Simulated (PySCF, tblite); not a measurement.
**C4H10Ge2OSi: geometry, infrared bands and NMR shifts**

Wanted: the infrared bands and NMR shifts of C4H10Ge2OSi (`CC#C[Si@@H]1O[CH2][Ge@@H]1[GeH3]`), by calculation.

Computed with tblite 0.8.0 and PySCF 2.14.0, with density-fitted response routines of our own, on a single molecule in the gas phase. Atoms count from 0, in the outputs and in this text.

**1. Starting geometry**

18 atoms, charge 0, multiplicity 1; geometry from: force field or distance geometry start.

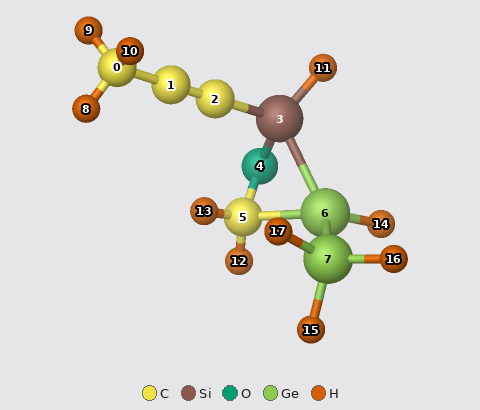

The starting geometry (carbon yellow, silicon brown, oxygen teal, germanium green, hydrogen orange), atoms numbered.

**2. Relaxing the molecule with GFN2-xTB**

The job: settings as JSON, then the geometry in Å.

```
{"job": {"kind": "relax", "xc": "GFN2-xTB", "basis": "xTB"}, "charge": 0, "multiplicity": 1}
C     -3.276900    -1.573100    -0.656500
C     -2.301600    -0.651100    -0.046200
C     -1.504800     0.090800     0.456600
Si    -0.357600     1.248400     1.195800
O      0.097800     2.512400     0.159000
C      0.747700     1.703700    -0.767800
Ge     1.835600     1.026800     0.677200
Ge     2.740500    -1.076300     0.204400
H     -3.010100    -1.743200    -1.720400
H     -4.302100    -1.083000    -0.648400
H     -3.320900    -2.557200    -0.171200
H     -0.620600     1.617100     2.587000
H      1.393300     2.236300    -1.462700
H      0.158000     0.943800    -1.295500
H      2.728000     2.063000     1.399000
H      3.666000    -0.968600    -1.045100
H      3.663000    -1.652600     1.316800
H      1.655900    -2.130900    -0.193600
```

Command:

```
$ OMP_NUM_THREADS=1 python probes_run.py task.json out
```

This one command runs all jobs of the session in turn.

The log of the run:

```text
step      E/eV     max force
  0    -631.53109    2.623
  1    -631.92181    1.662
  2    -632.12072    5.342
  3    -632.30108    3.117
  4    -632.41474    1.602
  5    -632.52623    0.520
  6    -632.58256    0.890
  7    -632.66695    0.897
  8    -632.75343    0.657
  9    -632.82107    0.544
 10    -632.86033    0.377
 11    -632.88856    0.325
 12    -632.91103    0.424
 13    -632.93244    0.476
 14    -632.95313    0.457
 15    -632.97492    0.361
 16    -632.99695    0.326
 17    -633.01234    0.249
 18    -633.02154    0.220
 19    -633.02912    0.213
 20    -633.03644    0.268
 21    -633.04427    0.393
 22    -633.05317    0.436
 23    -633.06161    0.355
 24    -633.06834    0.224
 25    -633.07391    0.207
 26    -633.07872    0.230
 27    -633.08301    0.206
 28    -633.08680    0.181
 29    -633.08973    0.160
 30    -633.09214    0.160
 31    -633.09472    0.161
 32    -633.09754    0.155
 33    -633.10060    0.176
 34    -633.10402    0.162
 35    -633.10765    0.173
 36    -633.11089    0.142
 37    -633.11329    0.122
 38    -633.11512    0.123
 39    -633.11687    0.128
 40    -633.11905    0.150
 41    -633.12194    0.148
 42    -633.12538    0.133
 43    -633.12846    0.185
 44    -633.13131    0.175
 45    -633.13411    0.132
 46    -633.13710    0.118
 47    -633.14054    0.135
 48    -633.14449    0.187
 49    -633.14852    0.181
 50    -633.15193    0.115
 51    -633.15410    0.099
 52    -633.15577    0.131
 53    -633.15753    0.100
 54    -633.16073    0.110
 55    -633.16210    0.092
 56    -633.16357    0.093
 57    -633.16478    0.083
 58    -633.16658    0.130
 59    -633.16898    0.154
 60    -633.17152    0.126
 61    -633.17324    0.076
 62    -633.17439    0.103
 63    -633.17535    0.110
 64    -633.17658    0.102
 65    -633.17804    0.175
 66    -633.17929    0.064
 67    -633.18020    0.072
 68    -633.18107    0.091
 69    -633.18227    0.100
 70    -633.18383    0.138
 71    -633.18539    0.122
 72    -633.18674    0.123
 73    -633.18777    0.100
 74    -633.18875    0.100
 75    -633.18981    0.101
 76    -633.19138    0.096
 77    -633.19241    0.087
 78    -633.19365    0.076
 79    -633.19456    0.085
 80    -633.19527    0.064
 81    -633.19576    0.050
 82    -633.19620    0.053
 83    -633.19673    0.059
 84    -633.19740    0.077
 85    -633.19824    0.098
 86    -633.19900    0.072
 87    -633.19951    0.058
 88    -633.19986    0.058
 89    -633.20022    0.058
 90    -633.20069    0.070
 91    -633.20104    0.047
 92    -633.20134    0.037
 93    -633.20158    0.045
 94    -633.20183    0.041
 95    -633.20212    0.042
 96    -633.20236    0.039
 97    -633.20254    0.029
 98    -633.20265    0.026
 99    -633.20273    0.021
100    -633.20281    0.027
101    -633.20292    0.026
102    -633.20304    0.028
103    -633.20315    0.031
104    -633.20323    0.022
105    -633.20329    0.018
106    -633.20334    0.019
107    -633.20337    0.011
108    -633.20339    0.013
109    -633.20341    0.010
```

The steps of the relaxation: (not every step is listed)

| step | energy from step 0 (eV) | largest force (eV/Å) |
| --- | --- | --- |
| 0 | 0.0000 | 2.6228 |
| 1 | -0.3907 | 1.6620 |
| 2 | -0.5896 | 5.3421 |
| 3 | -0.7700 | 3.1172 |
| 4 | -0.8837 | 1.6018 |
| 5 | -0.9951 | 0.5196 |
| 6 | -1.0515 | 0.8898 |
| 7 | -1.1359 | 0.8968 |
| 8 | -1.2223 | 0.6567 |
| 17 | -1.4813 | 0.2492 |
| 26 | -1.5476 | 0.2302 |
| 35 | -1.5766 | 0.1733 |
| 44 | -1.6002 | 0.1746 |
| 53 | -1.6264 | 0.0997 |
| 62 | -1.6433 | 0.1026 |
| 71 | -1.6543 | 0.1224 |
| 80 | -1.6642 | 0.0638 |
| 89 | -1.6691 | 0.0584 |
| 98 | -1.6716 | 0.0258 |
| 104 | -1.6721 | 0.0225 |
| 105 | -1.6722 | 0.0178 |
| 106 | -1.6723 | 0.0194 |
| 107 | -1.6723 | 0.0114 |
| 108 | -1.6723 | 0.0130 |
| 109 | -1.6723 | 0.0095 |

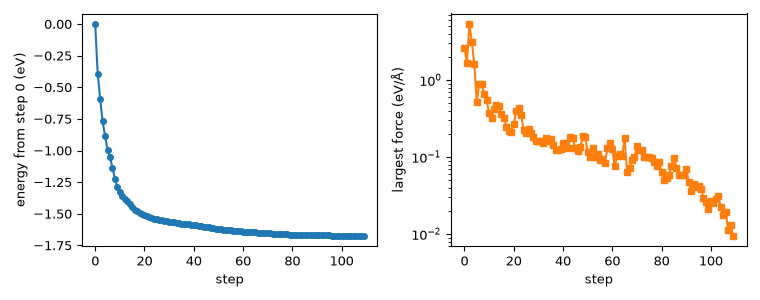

Energy and largest force along the relaxation.

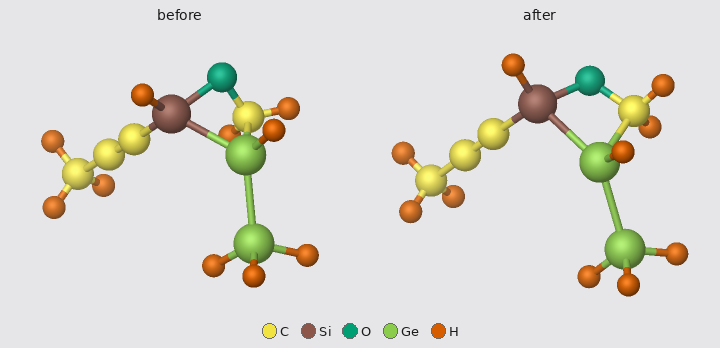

Before and after, at one scale.

Distances of close pairs at the start and the end, largest changes first:

| bond | before (Å) | after (Å) | change (Å) |
| --- | --- | --- | --- |
| Si3–Ge6 | 2.265 | 2.393 | +0.128 |
| C5–Ge6 | 1.931 | 2.028 | +0.096 |
| Ge6–Ge7 | 2.338 | 2.412 | +0.074 |
| Si3–O4 | 1.697 | 1.629 | -0.068 |
| Ge7–H17 | 1.564 | 1.506 | -0.058 |
| C2–Si3 | 1.790 | 1.843 | +0.054 |
| Ge7–H15 | 1.559 | 1.506 | -0.052 |
| Ge7–H16 | 1.556 | 1.505 | -0.051 |

The next job starts from the end point, and lists it.

**3. Infrared spectrum with GFN2-xTB**

The job: settings as JSON, then the geometry in Å.

```
{"job": {"kind": "ir", "xc": "GFN2-xTB", "basis": "xTB"}, "charge": 0, "multiplicity": 1}
C     -3.447880    -1.832289    -0.399191
C     -2.562877    -0.769649     0.015408
C     -1.827359     0.119684     0.365529
Si    -0.649323     1.436127     0.891235
O     -0.102252     2.363516    -0.331023
C      1.271169     2.093944    -0.622827
Ge     1.640826     0.744898     0.844921
Ge     2.788271    -1.191441    -0.021131
H     -3.207720    -2.139015    -1.416683
H     -4.482957    -1.493271    -0.365866
H     -3.333390    -2.687669     0.266037
H     -1.155851     2.274289     1.973334
H      1.818413     3.039940    -0.593150
H      1.333896     1.715651    -1.648745
H      2.664909     1.424147     1.779101
H      3.603113    -0.934372    -1.261487
H      3.759958    -1.832564     0.932420
H      1.880295    -2.325607    -0.419540
```

The log of the run:

```text
mode    cm-1     km/mol
  1     -32.4      0.02
  2      20.1      0.23
  3      27.3      0.02
  4      51.1      2.05
  5      63.5      1.56
  6      87.4      2.31
  7     139.7      4.93
  8     181.5      8.81
  9     213.4     11.66
 10     241.7     16.32
 11     313.5      0.32
 12     320.4     13.02
 13     326.1     15.84
 14     351.5     19.94
 15     360.5     26.43
 16     378.9     17.76
 17     473.0    424.08
 18     539.9     51.26
 19     558.0    244.47
 20     578.9    184.02
 21     623.6     43.51
 22     651.2    200.45
 23     723.2    183.57
 24     792.5    621.09
 25     820.3    166.42
 26     867.2    137.85
 27     873.9    139.88
 28    1012.5      6.41
 29    1013.3      4.30
 30    1019.0    136.81
 31    1108.0      5.44
 32    1147.8      5.05
 33    1217.8     17.70
 34    1380.4      4.05
 35    1443.8      7.44
 36    1444.9      8.14
 37    1467.4      0.33
 38    1698.0    697.28
 39    1873.7    253.17
 40    1973.9    550.03
 41    1982.7    568.99
 42    2247.8    368.59
 43    2314.7    274.51
 44    2894.9     51.01
 45    2927.8     50.45
 46    3006.4     14.49
 47    3008.1     15.04
 48    3013.5     19.79
```

The strongest bands and the atoms that carry them (share of the mass-weighted mode):

| cm⁻¹ | km/mol | atoms |
| --- | --- | --- |
| 473 | 424.1 | H14 47 %, H11 31 % |
| 792 | 621.1 | H16 29 %, H15 29 %, H17 28 % |
| 1698 | 697.3 | H14 98 % |
| 1874 | 253.2 | H15 37 %, H17 32 %, H16 30 % |
| 1974 | 550.0 | H15 52 %, H17 45 % |
| 1983 | 569.0 | H16 67 %, H17 22 % |
| 2248 | 368.6 | H11 97 % |
| 2315 | 274.5 | C1 53 %, C2 46 % |

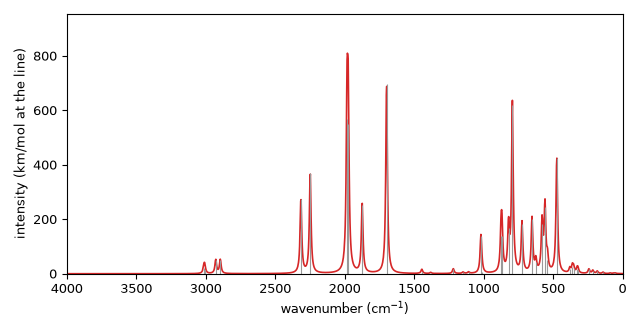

The infrared spectrum from these modes, unscaled. Lines are broadened to a width of 14 cm⁻¹ (Lorentzian).

**4. Shielding tensors: PBE0/pcSseg-1**

The job, as its differences from that of step 3:

```diff
@@ -1,2 +1,2 @@
-{"job": {"kind": "ir", "xc": "GFN2-xTB", "basis": "xTB"}, "charge": 0, "multiplicity": 1}
+{"job": {"kind": "nmr", "xc": "PBE0", "basis": "pcSseg-1"}, "charge": 0, "multiplicity": 1}
 C     -3.447880    -1.832289    -0.399191
```

Method: GIAO PBE0/pcSseg-1 NMR shielding, non-relativistic, gas phase.

The log of the run:

```text
coarse grid: 71864 points
cycle   1  E = -4675.5481130687  dE = -3.954e-01  |g| = 1.369e+00  |ddm| = 4.379e+00
cycle   2  E = -4675.2647385702  dE =  2.834e-01  |g| = 1.748e+00  |ddm| = 2.502e+00
cycle   3  E = -4675.6969982980  dE = -4.323e-01  |g| = 3.954e-01  |ddm| = 2.085e+00
cycle   4  E = -4675.7265876231  dE = -2.959e-02  |g| = 9.477e-02  |ddm| = 4.293e-01
cycle   5  E = -4675.7273234128  dE = -7.358e-04  |g| = 5.335e-02  |ddm| = 1.104e-01
cycle   6  E = -4675.7279965551  dE = -6.731e-04  |g| = 1.478e-02  |ddm| = 4.650e-02
cycle   7  E = -4675.7280446554  dE = -4.810e-05  |g| = 2.939e-03  |ddm| = 1.582e-02
cycle   8  E = -4675.7280471063  dE = -2.451e-06  |g| = 8.284e-04  |ddm| = 4.132e-03
final grid: 147768 points
cycle   9  E = -4675.7280321345  dE =  3.313e-08  |g| = 1.085e-03  |ddm| = 2.977e-03
cycle  10  E = -4675.7280317909  dE =  3.435e-07  |g| = 1.620e-03  |ddm| = 2.247e-03
cycle  11  E = -4675.7280323378  dE = -5.469e-07  |g| = 3.614e-04  |ddm| = 1.452e-03
cycle  12  E = -4675.7280323682  dE = -3.033e-08  |g| = 3.397e-05  |ddm| = 2.646e-04
cycle  13  E = -4675.7280323684  dE = -2.728e-10  |g| = 7.452e-06  |ddm| = 3.864e-05
converged SCF energy = -4675.7280323684

GIAO shielding tensors (ppm)
atom      isotropic    diamagn.    paramagn.     s11        s22        s33       span
  0 C      180.855     251.382     -70.527    172.060    173.379    197.125     25.065
  1 C       68.253     274.446    -206.193    -19.848    -15.939    240.545    260.392
  2 C      100.600     259.176    -158.576     12.583     17.859    271.359    258.776
  3 Si     358.614     880.419    -521.805    284.315    348.455    443.073    158.757
  4 O      249.165     397.130    -147.964    179.239    214.313    353.945    174.706
  5 C      114.747     249.249    -134.502     64.111     99.871    180.259    116.147
  6 Ge    1488.664    2759.087   -1270.423   1269.784   1476.432   1719.775    449.991
  7 Ge    1674.409    2755.807   -1081.398   1617.140   1666.251   1739.836    122.695
  8 H       29.490      30.415      -0.926     24.505     28.138     35.827     11.321
  9 H       29.556      24.227       5.328     24.388     27.545     36.733     12.345
 10 H       29.549      28.581       0.967     24.672     28.036     35.938     11.267
 11 H       25.716      28.119      -2.404     22.050     23.821     31.276      9.225
 12 H       26.608      29.607      -2.999     22.071     26.174     31.581      9.510
 13 H       26.808      31.891      -5.083     21.802     27.260     31.362      9.559
 14 H       26.209      30.223      -4.014     20.020     22.332     36.274     16.254
 15 H       28.282      29.328      -1.046     21.464     22.841     40.541     19.077
 16 H       28.339      29.234      -0.895     21.281     22.561     41.174     19.893
 17 H       28.078      30.330      -2.252     20.996     23.438     39.799     18.803
```

Wall time 2 min (1 thread of Arm Neoverse N1, shared host); peak memory 1.1 GiB.

Shifts follow as δ = σ(reference) − σ, with reference shieldings (ppm) from runs at the same level and on the same kind of geometry: 1H TMS 31.72, 13C TMS 186.9, 29Si TMS 349.2, 17O H2O 336.1, 73Ge GeMe4 1331. The references are single molecules in the gas phase, so shifts against H2O, NH3, PH3, H3PO4 or CFCl3 are not on the usual liquid scales and can be off by tens of ppm. Atoms listed in one row are averaged.

| atoms | environment | σ (ppm) | δ (ppm) |
| --- | --- | --- | --- |
| C1 | alkyne carbon | 68.3 | 118.7 |
| C2 | alkyne carbon | 100.6 | 86.3 |
| C5 | sp3 CH2 bonded to Ge and O | 114.7 | 72.2 |
| C0 | propargylic methyl carbon | 180.9 | 6.1 |
| H11 | hydrogen on a silicon bonded to C, Ge, O, in a 4-membered ring | 25.72 | 6.00 |
| H14 | hydrogen on a germanium bonded to C, Ge, Si, in a 4-membered ring | 26.21 | 5.51 |
| H12 | hydrogen on an sp3 CH2 bonded to Ge and O | 26.61 | 5.11 |
| H13 | hydrogen on an sp3 CH2 bonded to Ge and O | 26.81 | 4.91 |
| H15, H16, H17 | hydrogen on a germanium bonded to Ge | 28.23 | 3.48 |
| H8, H9, H10 | hydrogen on a propargylic methyl carbon | 29.53 | 2.19 |
| Si3 | silicon bonded to C, Ge, O, H, in a 4-membered ring | 358.6 | -9.5 |
| O4 | oxygen bonded to C, Si, in a 4-membered ring | 249.2 | 86.9 |
| Ge6 | germanium bonded to C, Ge, Si, H, in a 4-membered ring | 1489 | -158 |
| Ge7 | germanium bonded to Ge, 3 H | 1674 | -343 |

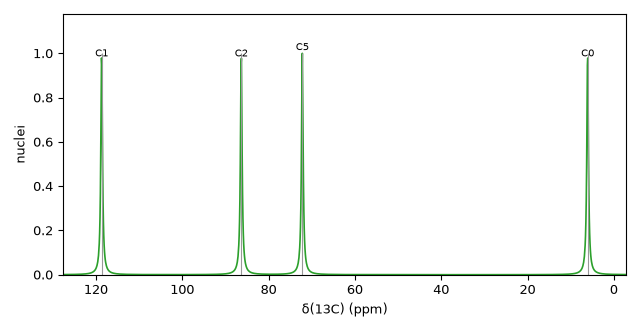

13C lines at the computed shifts, without couplings. Lines are broadened to a width of 0.45 ppm (Lorentzian).

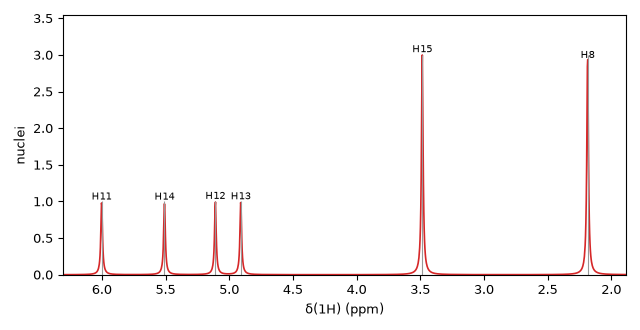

1H lines at the computed shifts, without couplings. Lines are broadened to a width of 0.02 ppm (Lorentzian).

Charges from the same density, by scheme (e):

| atoms | Mulliken | IAO | Hirshfeld | ESP fit |
| --- | --- | --- | --- | --- |
| C0 | -0.16 | -0.44 | -0.09 | -0.56 |
| C1 | -0.10 | 0.03 | -0.01 | 0.31 |
| C2 | -0.44 | -0.40 | -0.19 | -0.55 |
| Si3 | 0.93 | 0.95 | 0.36 | 0.70 |
| O4 | -0.60 | -0.65 | -0.25 | -0.42 |
| C5 | -0.10 | -0.27 | -0.08 | 0.01 |
| Ge6 | -0.22 | 0.15 | 0.15 | -0.16 |
| Ge7 | 0.02 | 0.21 | 0.19 | 0.30 |

Mulliken charges:

C0 -0.16; C1 -0.10; C2 -0.44; Si3 0.93; O4 -0.60; C5 -0.10; Ge6 -0.22; Ge7 0.02; H8 0.16; H9 0.16; H10 0.16; H11 -0.09; H12 0.14; H13 0.13; H14 0.02; H15 0.00; H16 0.00; H17 0.00

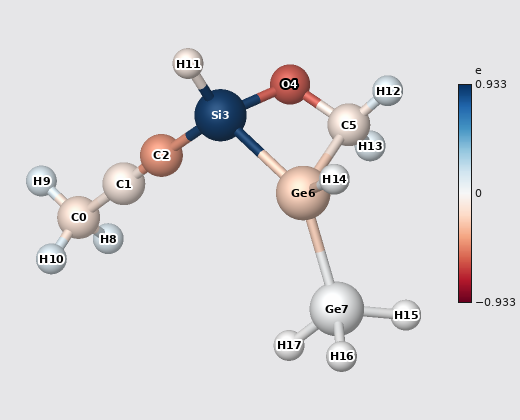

Mulliken charges, as colours on the atoms.

Mayer bond orders: C0–C1 1.18, C1–C2 2.50, C2–Si3 0.98, Si3–O4 1.05, O4–C5 0.84, C5–Ge6 0.92, Ge6–Ge7 0.90, Ge6–Si3 0.82.

Ring of atoms Si3, O4, C5, Ge6: NICS(0) 0.0, NICS(1) -0.1, NICS(1)zz 5.9 ppm (means of both faces).

**5. Outcome**

| quantity | value |
| --- | --- |
| strongest single infrared mode (GFN2-xTB) | 1698 cm⁻¹, 697 km/mol |
| zero-point energy (GFN2-xTB) | 71.2 kcal/mol |
| 13C shifts against TMS (PBE0/pcSseg-1) | 118.7, 86.3, 72.2, 6.1 ppm |
| 1H shifts against TMS (PBE0/pcSseg-1, means over atoms taken as alike) | 6.00, 5.51, 5.11, 4.91, 3.48, 2.19 ppm |
| 29Si shifts against TMS (PBE0/pcSseg-1) | -9.5 ppm |
| 17O shifts against H2O (PBE0/pcSseg-1) | 86.9 ppm |
| 73Ge shifts against GeMe4 (PBE0/pcSseg-1) | -158, -343 ppm |

Relaxing lowered the energy by 1.672 eV in 109 steps; the close pair that moved most is Si3–Ge6, from 2.265 to 2.393 Å. The lowest mode is imaginary (32i cm⁻¹), so the xTB geometry is not a minimum. The strongest single mode, at 1698 cm⁻¹, moves mainly H14. Unscaled tight-binding wavenumbers are off by several per cent, some by more. Its intensities can rank the bands wrongly. At PBE0/pcSseg-1: Shielding is most anisotropic at Ge6 (span 450 ppm, paramagnetic term -1270 ppm). Spin-orbit coupling is left out, which matters for shieldings and couplings at and beside the heavy atoms.
